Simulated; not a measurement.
## Energy of PtSe₂ along a strain of the cell

System: PtSe₂ (slab, 3 atoms in the cell).
Method: DFT PBE+D3(BJ), scalar-relativistic, plane waves, PAW, no spin polarisation.

The 7 runs differ only in the geometry, by a strain of the cell at fixed fractional positions. Against run 4, the strain is εxx = η and εyy = η.

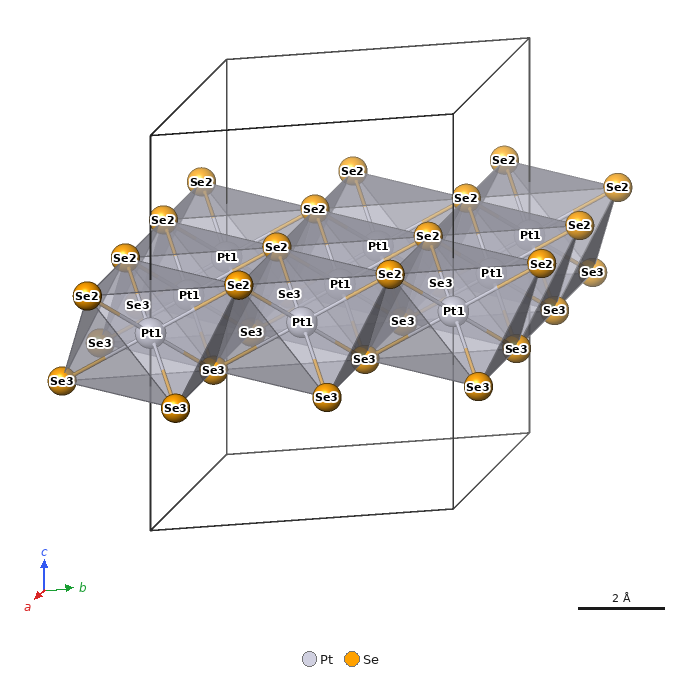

Figure 1. The structure of run 4 (polyhedral view of the 2 × 2 repeat of the cell, with the vacuum cut short, seen slightly off an axis; polyhedra are completed across the faces of the cell; atoms are numbered from 1 in the order of the input).

## Input of run 4
```yaml
crystal:
  lattice:
    - [3.706, 0.0, 0.0]
    - [-1.853, 3.2094901464, 0.0]
    - [0.0, 0.0, 32.0]
  atoms:
    - { symbol: Pt, position: [0.0, 0.0, 0.5] }
    - { symbol: Se, position: [0.3333333333, 0.6666666667, 0.540515625] }
    - { symbol: Se, position: [0.6666666667, 0.3333333333, 0.459484375] }
  periodic: [true, true, false]
basis:
  ecutwfc: 420
kpoints:
  mp_grid: { grid: [9, 9, 1] }
hamiltonian:
  xc: pbe
  dispersion: d3bj
scf:
  occupations: { method: gaussian, width: 0.02 }
output:
  forces: true
  stress: true
  eigenvalues: true
```

Command:
```bash
dft run input.yaml --threads 1 --pin off --max-ram 3072MiB --backend cpu --events-out ev --progress --plain --runs-dir out
```

Lattice vectors (Å) and fractional positions of run 4:
```
   3.706000    0.000000    0.000000
  -1.853000    3.209490    0.000000
   0.000000    0.000000   32.000000
Pt  0.000000  0.000000  0.500000
Se  0.333333  0.666667  0.540516
Se  0.666667  0.333333  0.459484
```

Run 5 differs from it as follows:
```diff
-    - [3.706, 0.0, 0.0]
-    - [-1.853, 3.2094901464, 0.0]
+    - [3.768, 0.0, 0.0]
+    - [-1.884, 3.2631837215, 0.0]
```

## Results, with one run withheld

| run | strain parameter η (%) | free energy per atom, from the lowest run given (meV) | gap on the mesh (eV) |
| --- | --- | --- | --- |
| 1 | −4.9919 | 146.49 | 1.41 |
| 2 | −3.3189 | 67.76 | 1.44 |
| 3 | −1.6730 | 20.73 | 1.43 |
| 4 | 0.0000 | 0.00 | 1.43 |
| 5 | 1.6730 | ? | ? |
| 6 | 3.3459 | 26.65 | 1.32 |
| 7 | 4.9919 | 67.23 | 1.23 |

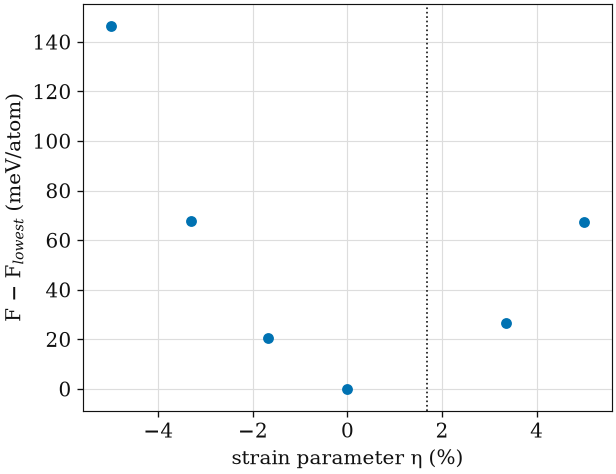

Figure 2. Free energy per atom of the runs given; the dotted line marks run 5.

Fit the runs given and predict run 5.

A cubic polynomial in the coordinate, fitted to the 6 runs given, misses them by at most 0.18 meV per atom. With x = η + 0.2743, it reads F = 1.5197 − 7.3411 x + 4.3903 x² − 0.11954 x³ (meV per atom). At run 5 it gives 2.99 meV per atom, and the run itself gives 3.04. The fit has its minimum at η = 0.5924 %. The gap on the mesh lies between 1.23 eV (run 7) and 1.44 eV (run 2); run 5 has 1.41 eV. These are gaps of this functional on this mesh, which can miss the band edges; they aren't the measured gap.

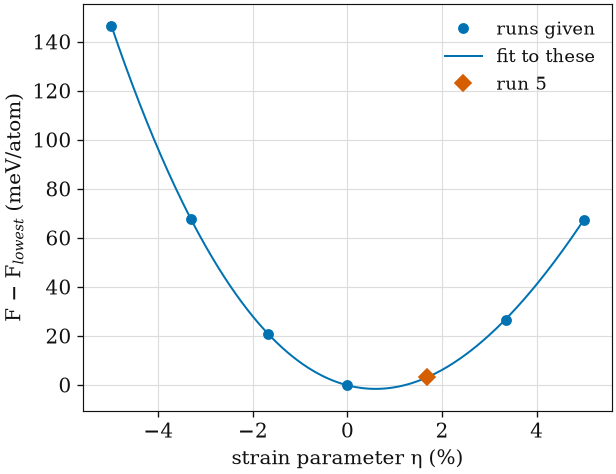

Figure 3. The fit and the withheld run.

## Output, shortened to warnings, some set-up lines, iterations and results (run 5)
```
Basis set: ecut = 420 eV, 7715 PW (Γ), exchange–correlation on 54×54×432 points (8 copies of the dense FFT grid, shifted against one another)
Symmetry: 12 space group operations
k-points: 12 of 81
Initial density: superposition of atomic densities (neutral atoms: chi_scale 0, normalization atom), corrected by the library's trained network
[...]
SCF iter   1: F=—  HF=-23463.234689 eV  |F-HF|=—  |Δ(HF+E_count)|=         —  Δρ=1.29e-3  dr2=7.14e-3  ethr=1.77e-3  ⟨swp⟩=14.0  Hψ=2258  notcnv=0
SCF iter   2: F=—  HF=-23463.227905 eV  |F-HF|=—  |Δ(HF+E_count)|=   6.78e-3  Δρ=9.48e-4  dr2=6.55e-3  ethr=1.43e-5  ⟨swp⟩=4.2  Hψ=1103  notcnv=0  defer=12
SCF iter   3: F=—  HF=-23463.226929 eV  |F-HF|=—  |Δ(HF+E_count)|=   9.76e-4  Δρ=3.87e-4  dr2=3.75e-4  ethr=1.31e-5  ⟨swp⟩=2.8  Hψ=498  notcnv=0  defer=12
SCF iter   4: F=—  HF=-23463.227143 eV  |F-HF|=—  |Δ(HF+E_count)|=   2.14e-4  Δρ=9.54e-5  dr2=3.52e-5  ethr=7.50e-7  ⟨swp⟩=3.2  Hψ=696  notcnv=0  defer=12
SCF iter   5: F=—  HF=-23463.227238 eV  |F-HF|=—  |Δ(HF+E_count)|=   9.48e-5  Δρ=3.32e-5  dr2=3.05e-6  ethr=7.04e-8  ⟨swp⟩=2.5  Hψ=526  notcnv=0  defer=12
SCF iter   6: F=—  HF=-23463.227241 eV  |F-HF|=—  |Δ(HF+E_count)|=   2.77e-6  Δρ=8.24e-6  dr2=3.96e-7  ethr=6.09e-9  ⟨swp⟩=3.0  Hψ=767  notcnv=0  defer=12
SCF iter   7: F=-23463.227241 eV  HF=-23463.227241 eV  |F-HF|=1.43e-8  |Δ(HF+E_count)|=   4.11e-9  Δρ=1.30e-6  dr2=9.59e-9  ethr=2.00e-10  ⟨swp⟩=17.2  Hψ=1951  notcnv=0
SCF 1 converged in 7 iterations: F = -23463.227241 eV  dr2 = 9.59e-9
SCF converged after 7 iterations
Free energy (F): -23463.227241 eV
Harris-Foulkes:  -23463.227241 eV  (|F-HF|=1.43e-8)
Internal energy: -23463.227241 eV  (E = F + TS)
E sigma→0 (E₀):  -23463.227241 eV
Fermi energy:    -5.068382 eV
--- Per-component energies (eV) ---
  E_band       = -1846.653801
  E_kinetic    = 871.982316
  E_local      = -129784.540420  (includes V_loc(G=0)·N_el)
  E_nonlocal   = -990.835220
  E_hartree    = 64203.863380
  E_xc         = -469.223096
  E_vxc        = -497.862434  (∫ρ·V_xc dr)
  E_paw        = -13277.762220  (= ΣΔE_a)
  E_vpaw       = 146.885581  (= ΣTr[D̂ρ^β])
  E_aug_tail   = -0.001003  (compensation charges beyond the density's cutoff)
  E_ewald      = 55984.158762
  E_disp       = -0.869740  (pairwise vdW)
  E_smearing   = -0.000000  (= −TS)
  E_closure    = -0.000000  (closes the sum)
  Σ components = -23463.227241   (vs F -23463.227241, Δ=0.00e0)
--- Forces (eV/Å), atoms counted from 1 ---
  atom   1  Pt     0.00000000    -0.00000000     0.00000000
  atom   2  Se    -0.00000000     0.00000000    -0.06328191
  atom   3  Se     0.00000000    -0.00000000     0.06328191
  max |Σ_I F_I| component: 1.39e-17 eV/Å
--- 2D stress c σ (N/m, compression-positive) ---
       -1.642707       0.000000       0.000000
        0.000000      -1.642707       0.000000
        0.000000       0.000000       0.000000
  P = ½ c Tr σ = -1.6427 N/m
  ° read free of the cell's end (the report's vacuum.weakly_bound_levels)
```

Notes: Spin–orbit coupling is left out, which matters for Pt.

Timing: 7 timed runs behind this (PBE+D3(BJ) single point; inputs of 3 atoms) took 8.6 to 11 s of wall time each (median 9.4 s), on one thread of Arm Neoverse V1. The hosts were shared, so the times are rough. The program was a development build.
